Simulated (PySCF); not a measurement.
## Electronic structure of C₆H₆FN (SMILES N[C]1C=CC(=[F+])C=C1) (charge +1, doublet) in real space

```xyz
14

N     2.2272   -0.2832   -0.2942
C     0.9196   -0.1166   -0.1241
C     0.3601    1.2030   -0.0957
C    -0.9876    1.3709    0.0779
C    -1.8052    0.2301    0.2264
F    -3.0823    0.3932    0.3910
C    -1.2834   -1.0811    0.2048
C     0.0634   -1.2560    0.0313
H     2.8530    0.5097   -0.4071
H     2.6459   -1.2091   -0.3187
H     1.0149    2.0695   -0.2133
H    -1.4477    2.3606    0.1050
H    -1.9644   -1.9259    0.3260
H     0.4929   -2.2603    0.0093
```

Geometry: PBE0-D3(BJ)/def2-SVP.

Level of theory: DFT single point, gas phase, functional wB97X in PySCF 2.14.0, density-fitted response routines.

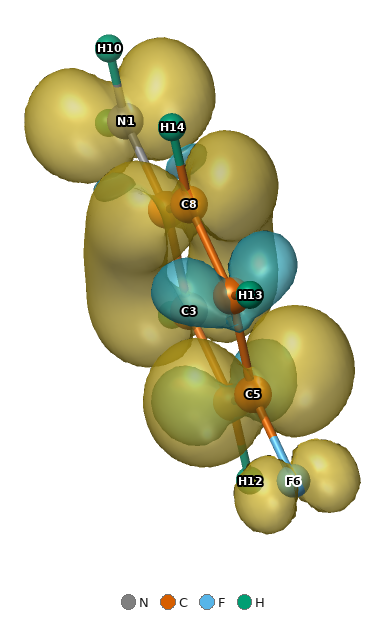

Figure 1. Isosurfaces of the spin density (α minus β) at +0.02 (yellow) and −0.02 e/Å³ (cyan), seen at an oblique angle.

Question: Where is the unpaired spin?

Answer: The unpaired spin (1 electron) lies mostly on N1 (about 0.3), C5 (about 0.2), C8 (about 0.1), C3 (about 0.1), C2 (about 0.1) and F6 (about 0.1), in electrons by Hirshfeld's partition.

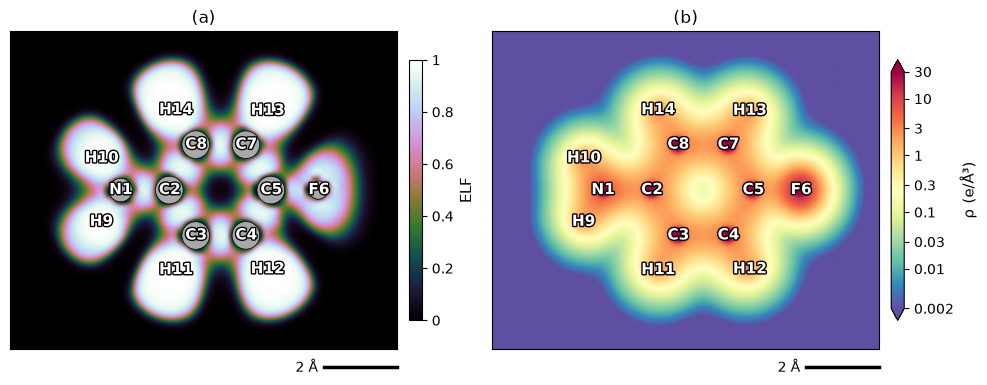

Figure 2. (a) electron localisation function; (b) total electron density on the molecular plane. Grey discs cover the atomic cores in the ELF map.

Question: Read the bonding off the picture.

Answer: Atoms in the plane: N, C, F and H.
C–F (1.30 Å): ρ at the midpoint is about 2.6 e/Å³; the ELF peaks at about 0.85 between the atoms: a shared but strongly polarised pair.
C–N (1.33 Å): ρ at the midpoint is about 2.5 e/Å³; the ELF peaks at about 0.95 between the atoms; a covalent bond.
C–C (1.37 Å): the density is about 2.2 e/Å³ at the midpoint; the ELF peaks at about 0.95 between the atoms (a covalent bond).
N–H (1.02 Å): ρ at the midpoint is about 3 e/Å³; the ELF climbs to about 1 towards the hydrogen, as it does in any bond to H (a covalent bond by its length).
C–C (1.41 Å): ρ at the midpoint is about 2.1 e/Å³; the ELF peaks at about 0.95 between the atoms: localised, covalent bonding.
The ELF also peaks beside F6, away from the bonds: non-bonding electrons, paired or unpaired.

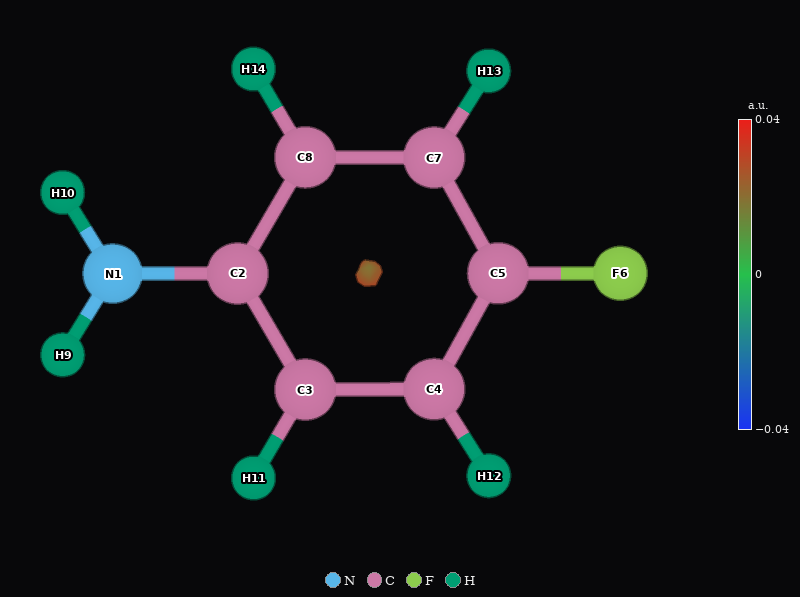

Figure 3. Non-covalent interaction (NCI) plot: the surface where the reduced density gradient is 0.4, for densities under 0.05 a.u., coloured by sign(λ₂)ρ; seen at a tilt.

Question: Which non-covalent interactions does the plot reveal?

Answer: Inside the ring or cage of C2, C3, C4, C5, C7 and C8: steric crowding (red).

Time and hardware: the PySCF run behind this (14 atoms in its input) needed 57 s (wall time) on one thread of Arm Neoverse V1, with a peak memory of 1.6 GiB. The host was shared with other jobs, which can slow a run.
